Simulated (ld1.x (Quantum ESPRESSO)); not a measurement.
# Pseudopotential generation for samarium: RRKJ, LDA (PW92)

Task: generate the file, and judge it by its errors in other configurations, its logarithmic derivatives, its ghosts and its cutoff.

The numbers are computed with ld1.x (Quantum ESPRESSO) 7.5 (LDA (PW92), scalar-relativistic, spin-unpolarised reference atom).

## (1) Starting point

The settings as typed:

* element: samarium (Sm, Z = 62)
* type: norm-conserving RRKJ (Kleinman–Bylander form)
* frozen core: [Kr] 4d10
* valence charge: 16
* reference configuration: 4f6 5s2 5p6 5d0 6s2 6p0
* partial waves: 5s (bound): rc 2.40 bohr; 5p (bound): rc 2.20 bohr; 4f (bound): rc 0.70 bohr; 5d (bound, empty): rc 3.80 bohr
* occupied shells without a wave: 6s
* local potential: the d channel
* core correction: Bessel-smoothed model core inside 0.50 bohr

## (2) Generation

Sm.in

```
 &input
   title='Sm', zed=62., rel=1, dft='PW', iswitch=3,
   config='[Xe] 4f6 5d0 6s2 6p0',
   nld=4, rlderiv=4.10, eminld=-5.0, emaxld=5.0, deld=0.02
 /
 &inputp
   pseudotype=2, tm=.false., lloc=2,
   nlcc=.true., new_core_ps=.true., rcore=0.50,
   file_pseudopw='Sm.UPF', file_wfcaegen='ae.wfc', file_wfcncgen='nc.wfc', file_beta='beta', file_chi='chi'
 /
4
5S  1  0   2.00   0.00  2.40  2.40  0.0
5P  2  1   6.00   0.00  2.20  2.20  0.0
4F  4  3   6.00   0.00  0.70  0.70  0.0
5D  3  2   0.00   0.00  3.80  3.80  0.0
 &test
   configts(1)='4f6 5s2 5p6 5d0 6s2 6p0'
 /
```

Command:

```bash
$ ld1.x < Sm.in > Sm.out
```

Output in Sm.out (without the banner and most projector matrices):

```text
     Program LD1 v.7.5
     --------------------------- All-electron run ----------------------------

     Sm
     scalar relativistic calculation

     atomic number is 62.00
     dft =PW   lsd =0 sic =0 latt =0  beta=0.20 tr2=1.0E-14
     Exchange-correlation= PW
                           (   1   4   0   0   0   0   0)
     mesh =1259 r(mesh) =  99.27220 a.u. xmin = -7.00 dx = 0.01250
     1 Ry =  13.60569312 eV, c = 137.03599908

     n l     nl                  e(Ry)          e(Ha)          e(eV)
     1 0     1S 1( 2.00)     -3427.6027     -1713.8014    -46634.9109
     2 0     2S 1( 2.00)      -560.1818      -280.0909     -7621.6614
     2 1     2P 1( 6.00)      -499.9238      -249.9619     -6801.8101
     3 0     3S 1( 2.00)      -122.6938       -61.3469     -1669.3342
     3 1     3P 1( 6.00)      -103.8567       -51.9284     -1413.0428
     4 0     4S 1( 2.00)       -24.3427       -12.1714      -331.1996
     4 1     4P 1( 6.00)       -18.1484        -9.0742      -246.9209
     3 2     3D 1(10.00)       -78.2968       -39.1484     -1065.2823
     5 0     5S 1( 2.00)        -3.1893        -1.5947       -43.3931
     5 1     5P 1( 6.00)        -1.7142        -0.8571       -23.3234
     4 2     4D 1(10.00)        -9.4573        -4.7287      -128.6736
     4 3     4F 1( 6.00)        -0.1960        -0.0980        -2.6673
     5 2     5D 1( 0.00)        -0.1347        -0.0674        -1.8328
     6 0     6S 1( 2.00)        -0.2735        -0.1368        -3.7214
     6 1     6P 1( 0.00)        -0.0922        -0.0461        -1.2550

     final scf error:  6.2E-15 reached in  29 iterations

     Etot =  -20839.994721 Ry,  -10419.997361 Ha, -283542.572859 eV

     Ekin =   22272.829290 Ry,   11136.414645 Ha,  303037.280301 eV
     Encl =  -50748.692257 Ry,  -25374.346129 Ha, -690471.133244 eV
     Eh   =    8091.892247 Ry,    4045.946123 Ha,  110095.802692 eV
     Exc  =    -456.024001 Ry,    -228.012000 Ha,   -6204.522608 eV

     normalization and overlap integrals

     s(1S/1S) =  1.000000  <r> =   0.0228  <r2> =    0.0007  r(max) =   0.0144
     s(2S/2S) =  1.000000  <r> =   0.0971  <r2> =    0.0111  r(max) =   0.0819
     s(2P/2P) =  1.000000  <r> =   0.0855  <r2> =    0.0089  r(max) =   0.0662
     s(3S/3S) =  1.000000  <r> =   0.2552  <r2> =    0.0744  r(max) =   0.2341
     s(3P/3P) =  1.000000  <r> =   0.2535  <r2> =    0.0745  r(max) =   0.2283
     s(4S/4S) =  1.000000  <r> =   0.5794  <r2> =    0.3791  r(max) =   0.5408
     s(4P/4P) =  1.000000  <r> =   0.6136  <r2> =    0.4284  r(max) =   0.5615
     s(3D/3D) =  1.000000  <r> =   0.2311  <r2> =    0.0628  r(max) =   0.1869
     s(5S/5S) =  1.000000  <r> =   1.4085  <r2> =    2.2350  r(max) =   1.2654
     s(5P/5P) =  1.000000  <r> =   1.6629  <r2> =    3.1514  r(max) =   1.4339
     s(4D/4D) =  1.000000  <r> =   0.6710  <r2> =    0.5229  r(max) =   0.5903
     s(4F/4F) =  1.000001  <r> =   1.0180  <r2> =    1.4665  r(max) =   0.6129
     s(5D/5D) =  1.000000  <r> =   3.2915  <r2> =   13.5869  r(max) =   2.1932
     s(6S/6S) =  1.000000  <r> =   4.2610  <r2> =   20.6451  r(max) =   3.6160
     s(6P/6P) =  1.000000  <r> =   5.9583  <r2> =   40.7716  r(max) =   4.9425

     ------------------------ End of All-electron run ------------------------

     --------------------- Generating NC pseudopotential ---------------------

      Generating local pot.: lloc=2, matching radius rcloc =   3.8000

      Computing core charge for nlcc:

       r > 0.50 : true rho core
      Core charge pseudized with two Bessel functions
      Integrated core pseudo-charge :  23.23

      Wfc   5S  rcut= 2.394  Estimated cut-off energy=       23.74 Ry
      This function has    0 nodes for 0 < r <    2.394

      Wfc   5P  rcut= 2.221  Estimated cut-off energy=       36.80 Ry
      This function has    0 nodes for 0 < r <    2.221

      Wfc   4F  rcut= 0.703  Estimated cut-off energy=      590.77 Ry
      This function has    0 nodes for 0 < r <    0.703

     ------------------- End of pseudopotential generation -------------------

     [... the all-electron block is printed once more ...]


     Computing logarithmic derivative in   4.12322
     Message from routine compute phi:
     negative determinant

      ld=  -0.176698 f2ae  0.070228 faenor  0.580097

       Warning: n=1, l=0 expected 0 nodes, found 1
       Setting wfc to zero for this iteration
       (This warning will only be printed once per wavefunction)

       Warning: n=4, l=3 expected 0 nodes, found 1
       Setting wfc to zero for this iteration
       (This warning will only be printed once per wavefunction)

       Warning: n=2, l=1 expected 0 nodes, found 1
       Setting wfc to zero for this iteration
       (This warning will only be printed once per wavefunction)

     Computing logarithmic derivative in   4.12322
     Computing the partial wave expansion
     R is outside the sphere for l=    0 j= 0.00
     R is outside the sphere for l=    1 j= 0.00
       no projector for channel:   2
     R is outside the sphere for l=    3 j= 0.00

     ---------------------- Testing the pseudopotential ----------------------

     Sm
     scalar relativistic calculation

     atomic number is 62.00   valence charge is 16.00
     dft =PW   lsd =0 sic =0 latt =0  beta=0.20 tr2=1.0E-14
     mesh =1259 r(mesh) =  99.27220 xmin = -7.00 dx = 0.01250

     n l     nl             e AE (Ry)        e PS (Ry)    De AE-PS (Ry)
     4 3     4F   1( 6.00)       -0.19604       -0.31917        0.12313  !
     1 0     5S   1( 2.00)       -3.18934       -3.29535        0.10601  !
     2 1     5P   1( 6.00)       -1.71424       -1.80695        0.09272  !
     3 2     5D   1( 0.00)       -0.13471       -0.17512        0.04041  !
     2 0     6S   1( 2.00)       -0.27352       -0.53915        0.26563  !
     3 1     6P   1( 0.00)       -0.09224       -0.10766        0.01542  !

     eps = 8.5E-15  iter = 25

     Etot =  -20839.994721 Ry,  -10419.997361 Ha, -283542.572859 eV
     Etotps =  -243.416172 Ry,    -121.708086 Ha,   -3311.845741 eV

     Ekin =     202.699268 Ry,     101.349634 Ha,    2757.864032 eV
     Encl =    -351.826344 Ry,    -175.913172 Ha,   -4786.841272 eV
     Ehrt =     162.105052 Ry,      81.052526 Ha,    2205.551592 eV
     Ecxc =     -95.285984 Ry,     -47.642992 Ha,   -1296.431852 eV
     (Ecc =     -64.099170 Ry,     -32.049585 Ha,    -872.113630 eV)
     Epseu=    -161.108164 Ry,     -80.554082 Ha,   -2191.988241 eV

     ---------------------- End of pseudopotential test ----------------------
```

It took 4.3 s on 1 thread of AMD EPYC 9R45, shared host. This counts the later configuration tests of the new file too.

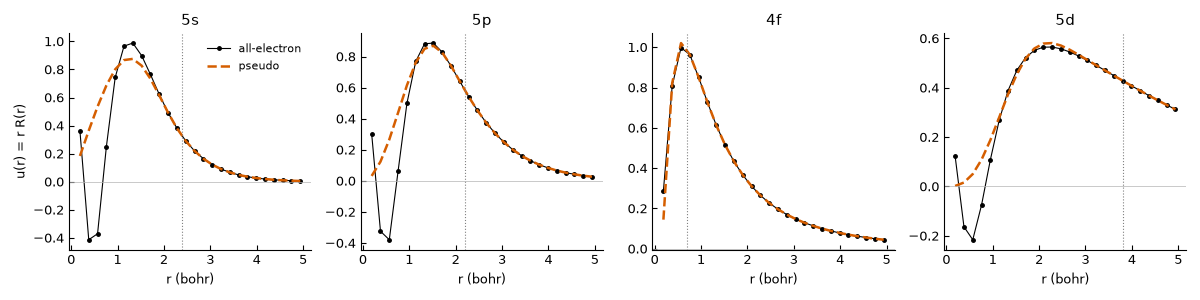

All-electron and pseudo partial waves (5s, 5p, 4f, 5d), with the matching radii dotted. The curves join 26 sampled radii, too few to resolve the innermost nodes.

[end of part 1 of 2]
